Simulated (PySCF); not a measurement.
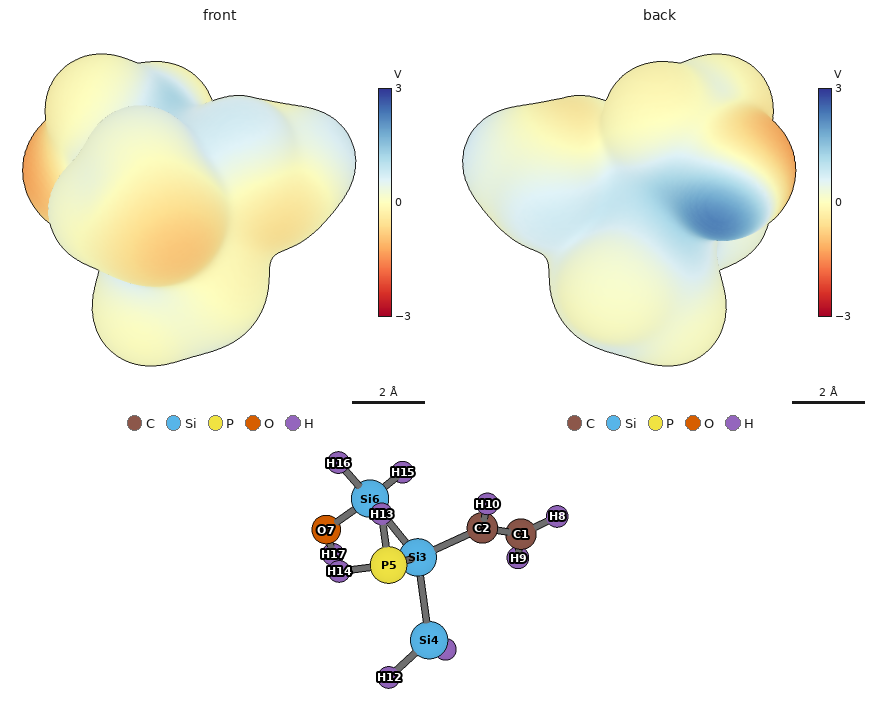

Figure 1: C2H10OPSi3 (doublet). The molecular electrostatic potential painted on the density surface at 0.001 e/bohr³, seen from the front and from behind; the colour scale runs from red (negative) to blue (positive). The bare structure is drawn below in the same view.

Geometry: GFN2-xTB.

These are results of UKS B3LYP, pcH-1 on C H O P Si, non-relativistic, mean-field spin-orbit, GIAO (PySCF), not measurements.

```yaml
atoms:
  - { symbol: C, position_ang: [2.4654, 1.1578, 0.1998] }
  - { symbol: C, position_ang: [1.5916, 0.7266, -0.6935] }
  - { symbol: Si, position_ang: [-0.2120, 0.2811, -0.2987] }
  - { symbol: Si, position_ang: [-1.0665, 1.9129, 1.0881] }
  - { symbol: P, position_ang: [-1.2720, 0.6947, -2.2645] }
  - { symbol: Si, position_ang: [-0.2226, -2.0236, 0.2422] }
  - { symbol: O, position_ang: [-1.5101, -2.3116, 1.2019] }
  - { symbol: H, position_ang: [3.4910, 1.3902, -0.0454] }
  - { symbol: H, position_ang: [2.1846, 1.3060, 1.2311] }
  - { symbol: H, position_ang: [1.9194, 0.6002, -1.7191] }
  - { symbol: H, position_ang: [-0.6403, 1.8843, 2.4993] }
  - { symbol: H, position_ang: [-2.5184, 2.1241, 1.1880] }
  - { symbol: H, position_ang: [-0.7135, -0.3829, -2.9239] }
  - { symbol: H, position_ang: [-2.3887, -0.0419, -1.9180] }
  - { symbol: H, position_ang: [1.0105, -2.3878, 0.9555] }
  - { symbol: H, position_ang: [-0.5001, -2.9884, -0.8193] }
  - { symbol: H, position_ang: [-1.6253, -1.9294, 2.0663] }
```

Q: Describe the electrostatic potential map.

A: The most negative region (about −1.3 V) lies over O7, the most positive (about +2.1 V) over H17. O7 is a likely acceptor of a hydrogen bond.

Timing: the PySCF run behind this (17 atoms in its input) needed 2.6 min on one thread of Arm Neoverse V2, with a peak memory of 1.2 GiB. The host was shared with other jobs, which can slow a run.
